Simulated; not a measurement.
```xyz
7
charge 1, multiplicity 1
C    -1.2693    0.2220   -0.6744
O    -0.2047    0.0388   -0.1090
Al    1.3919   -0.2432    0.7397
H    -2.0604   -0.5332   -0.6090
H    -1.4330    1.1417   -1.2470
H     1.2570    0.3513    2.1706
H     2.3184   -0.9774   -0.2710
```

Describe the molecule in this file.

It has 7 atoms: 1 carbon, 4 hydrogen, 1 aluminium and 1 oxygen (CH₄AlO⁺). As SMILES it reads `[CH2+][O][AlH2]`. The point group is C2v. Coordination: 1 C trigonal planar; 1 O linear; 1 Al trigonal planar.

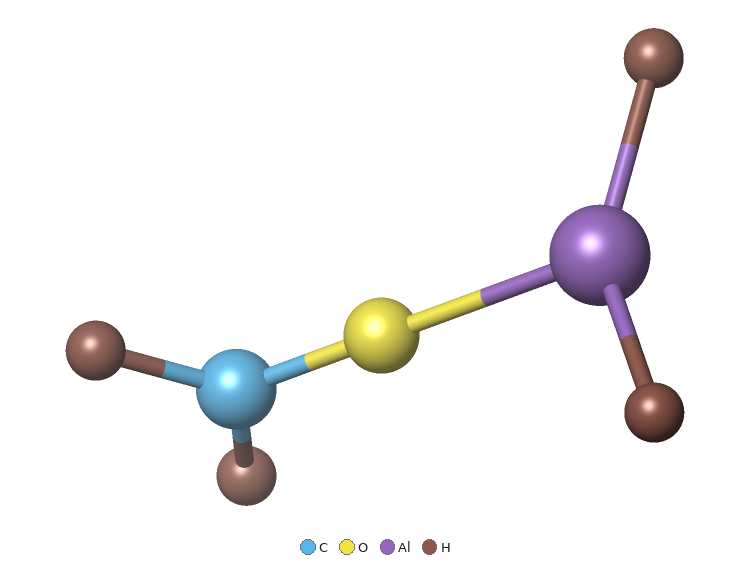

Figure made from data computed with an electronic-structure code.

Time and hardware: the PBE-D4/def2-TZVPP run behind this (7 atoms in its input) took 1.4 s on 2 threads of Arm Neoverse V2. The host was shared with other jobs. The program was a development build.
